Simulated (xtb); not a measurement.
**CH4B2BrF (SMILES FBCBBr): GFN-FF**

Aim: the energy change on altering one bond length of CH4B2BrF at GFN-FF, from 2 runs. 

The calculation is run with xtb 6.7.1.

16 further runs of the same task are left out: 16 set aside as unsound or not needed.

## 1. The structure to begin with

CH4B2BrF: 9 atoms, total charge 0, spin state singlet. As SMILES, `FBCBBr`. The coordinates come from a GFN2-xTB relaxation. This is one conformer, not always the lowest.

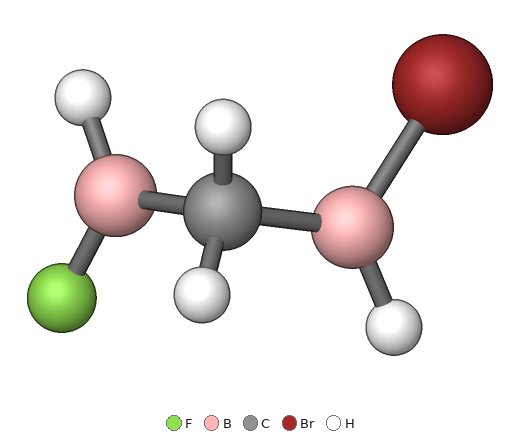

Viewed from a chosen angle; fluorine green, boron pink, carbon grey, bromine red, hydrogen white.

## 2. Energy and gradient at GFN-FF

Contents of .CHRG:

```
0
```

Contents of .UHF:

```
0
```

Contents of struc.xyz:

```xyz
9

F     -0.67279    -0.52427     2.06761
B     -0.04503     0.31315     1.27326
C      0.63960    -0.24879    -0.03988
B     -0.45211    -0.24202    -1.16934
Br    -0.76174     1.30623    -2.15531
H     -0.06826     1.44746     1.57461
H      0.99437    -1.26258     0.14729
H      1.48498     0.38891    -0.30017
H     -1.11902    -1.17809    -1.39807
```

The run is started by

```console
$ xtb struc.xyz --grad --gff > run.log 2> xtb.err
```

What it wrote (excerpt; [...] marks lines left out):

```text
* xtb version 6.7.1
[...]
         ::                     SUMMARY                     ::
         :::::::::::::::::::::::::::::::::::::::::::::::::::::
         :: total energy              -0.924800886231 Eh    ::
         :: gradient norm              0.042143633422 Eh/a0 ::
         ::.................................................::
         :: bond energy               -0.935573718498 Eh    ::
         :: angle energy               0.001591483198 Eh    ::
         :: torsion energy             0.000433437008 Eh    ::
         :: repulsion energy           0.040650133584 Eh    ::
         :: electrostat energy        -0.027706167955 Eh    ::
         :: dispersion energy         -0.003869085213 Eh    ::
         :: HB energy                 -0.000000931042 Eh    ::
         :: XB energy                  0.000000000000 Eh    ::
         :: bonded atm energy         -0.000326037314 Eh    ::
         :: external energy            0.000000000000 Eh    ::
         :: add. restraining           0.000000000000 Eh    ::
         :: total charge               0.000000000000 e     ::
[...]
molecular dipole:
                 x           y           z       tot (Debye)
 q only:        0.573       0.140      -0.654       2.239
           -------------------------------------------------
          | TOTAL ENERGY               -0.924800886231 Eh   |
          | GRADIENT NORM               0.042143633422 Eh/α |
           -------------------------------------------------
########################################################################
[WARNING] Runtime exception occurred
-1- gfnff_setup: Could not read topology file.
########################################################################
[...]
```

Standard error:

```text
normal termination of xtb
```

Run time: 0.018 s. Hardware: 1 thread of Arm Neoverse N1, shared host.

## 3. The distorted shape

.CHRG is that of step 2.

.UHF is that of step 2.

Contents of coord:

```
$coord angs
    -0.7754770    -0.4399860     2.2645660  F
    -0.1477170     0.3974340     1.4702160  B
     0.6396000    -0.2487900    -0.0398800  C
    -0.4521100    -0.2420200    -1.1693400  B
    -0.7617400     1.3062300    -2.1553100  Br
    -0.1709470     1.5317440     1.7715660  H
     0.9943700    -1.2625800     0.1472900  H
     1.4849800     0.3889100    -0.3001700  H
    -1.1190200    -1.1780900    -1.3980700  H
$end
```

The run is started by

```console
$ xtb coord --grad --gff | tee xtb.out
```

What it wrote (excerpt; [...] marks lines left out):

```text
* xtb version 6.7.1
[...]
         ::                     SUMMARY                     ::
         :::::::::::::::::::::::::::::::::::::::::::::::::::::
         :: total energy              -0.909167287376 Eh    ::
         :: gradient norm              0.087047761984 Eh/a0 ::
         ::.................................................::
         :: bond energy               -0.915590267540 Eh    ::
         :: angle energy               0.001343289366 Eh    ::
         :: torsion energy             0.000332527205 Eh    ::
         :: repulsion energy           0.036637921409 Eh    ::
         :: electrostat energy        -0.027860248294 Eh    ::
         :: dispersion energy         -0.003824170169 Eh    ::
         :: HB energy                 -0.000000773989 Eh    ::
         :: XB energy                  0.000000000000 Eh    ::
         :: bonded atm energy         -0.000205565364 Eh    ::
         :: external energy            0.000000000000 Eh    ::
         :: add. restraining           0.000000000000 Eh    ::
         :: total charge              -0.000000000000 e     ::
[...]
molecular dipole:
                 x           y           z       tot (Debye)
 q only:        0.597       0.133      -0.678       2.321
           -------------------------------------------------
          | TOTAL ENERGY               -0.909167287376 Eh   |
          | GRADIENT NORM               0.087047761984 Eh/α |
           -------------------------------------------------
########################################################################
[WARNING] Runtime exception occurred
-1- gfnff_setup: Could not read topology file.
########################################################################
[...]
```

Standard error:

```text
normal termination of xtb
```

Wall time 0.02 s (1 thread of Arm Neoverse N1, shared host).

## 4. Summary of results

At GFN-FF:

```
                                                         quantity          value
                      first shape: steric energy (arbitrary zero)    -0.92480 Eh
                 first shape: dipole moment (from atomic charges)         2.24 D
                                   first shape: dispersion energy  -10.16 kJ/mol
                            first shape: largest force on an atom     1.454 eV/Å
                  distorted shape: steric energy (arbitrary zero)    -0.90917 Eh
             distorted shape: dipole moment (from atomic charges)         2.32 D
                               distorted shape: dispersion energy  -10.04 kJ/mol
                        distorted shape: largest force on an atom     2.915 eV/Å
energy change with the B2–C3 bond stretched from 1.584 to 1.822 Å       0.425 eV
```

In words: With the B2–C3 bond stretched from 1.584 to 1.822 Å the energy rises by 0.43 eV (41.0 kJ/mol). The first shape isn't relaxed at this level, so the change isn't measured from a minimum. The largest force (first shape) is 1.45 eV/Å: the shape isn't a stationary point for this species at this level.
